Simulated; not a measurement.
**Single-point calculation, with input and output: BF**

BF (13768-60-0), SMILES [B]F, computed with B3LYP/def2-TZVPP, RKS.

The geometry was optimised with B3LYP/def2-SVP.

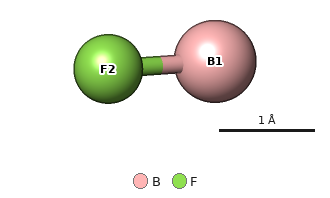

Fig. 1: The structure as given in the input (ball-and-stick view, seen at a tilt; atoms are numbered from 1 in the order of the input). Bond lengths as drawn: B–F 1.26 Å.

## Input file
```yaml
crystal:
  periodic: [false, false, false]
  atoms:
    - {symbol: B, position_ang: [-0.000000, 0.000000, -0.009468]}
    - {symbol: F, position_ang: [0.000000, -0.000000, 1.253858]}
basis:
  gaussian:
    orbitals: def2-TZVPP
hamiltonian:
  xc: {name: B3LYP}
```

Launched with:
```bash
dft run job.yaml --threads 1 --pin off --max-ram 3480MiB --events-out events.jsonl --progress --plain --runs-dir runs
```

## Output
```
Functional definition: B3LYP
  name "B3LYP"
  parameter a0 = 0.2
  parameter ax = 0.72
  parameter ac = 0.81
  exchange = (1 - a0 - ax)*slater_x + ax*b88_x + a0*exact_x
  correlation = (1 - ac)*vwn_rpa_c + ac*lyp_c
325 factors; their error is unknown
mean field evaluation 1: about -3392.8832 eV, gradient 2.7e1 eV
mean field evaluation 2: about -3391.1381 eV, gradient 4.5e1 eV
mean field evaluation 4: about -3393.8159 eV, gradient 2.9e-1 eV
mean field evaluation 8: about -3393.8274 eV, gradient 1.6e-3 eV
mean field -3393.82741843 eV, -124.7208572085 hartree, gradient 3.9e-5 eV, S^2 0.000000; 0 other end points of the search recorded, 0 dependent functions left out
reference -3393.82758201 eV, -124.7208632197 hartree; 7, 7 occupied and 55, 55 virtual orbitals, 325 factors
Total energy: -3393.82758201 eV, -124.7208632197 hartree
```

## Results in brief

- outcome: converged
- total energy: −124.720863 hartree
- basis functions: 62
- SCF solution under orbital rotations: stable
- hardware: 1 thread of Arm Neoverse V2, 24 GiB of memory available, shared host
- peak memory: 0.084 GiB

Cost: the run behind this (2 atoms in its input) took 0.34 s (wall time) on one thread of Arm Neoverse V2. The machine was shared, and the program was a development build.
